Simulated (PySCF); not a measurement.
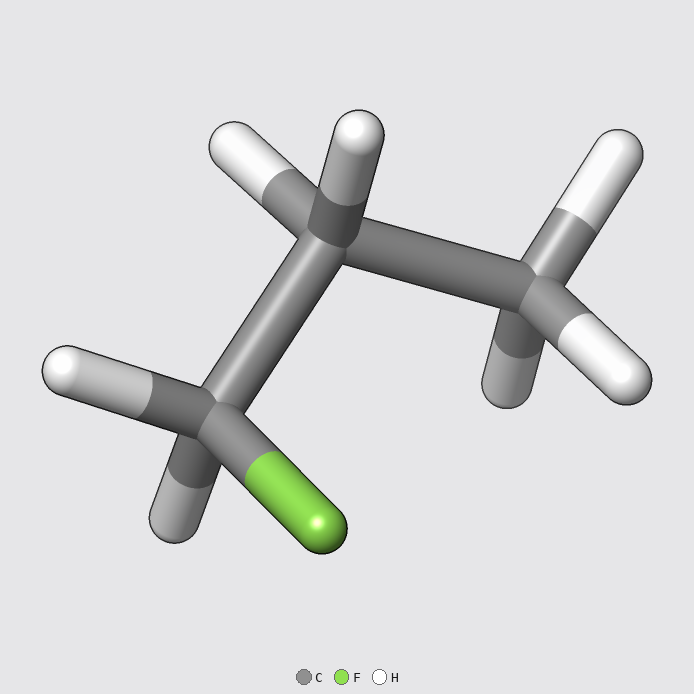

Computed geometry: PBE0-D3(BJ)/def2-SVP optimisation. No frequency run is at hand to confirm it as a minimum.

Draw it as a skeletal formula.

SMILES: CCCF

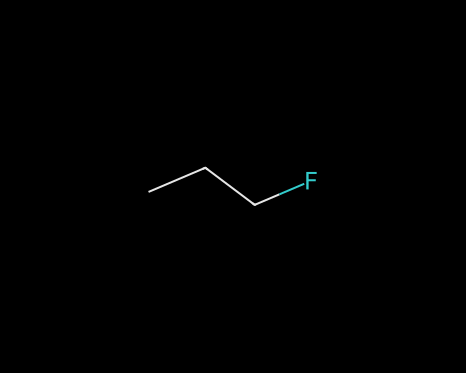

Timing: the PBE0-D3(BJ)/def2-SVP geometry optimisation behind this (11 atoms in its input) needed 21 s on one thread (processor not recorded).
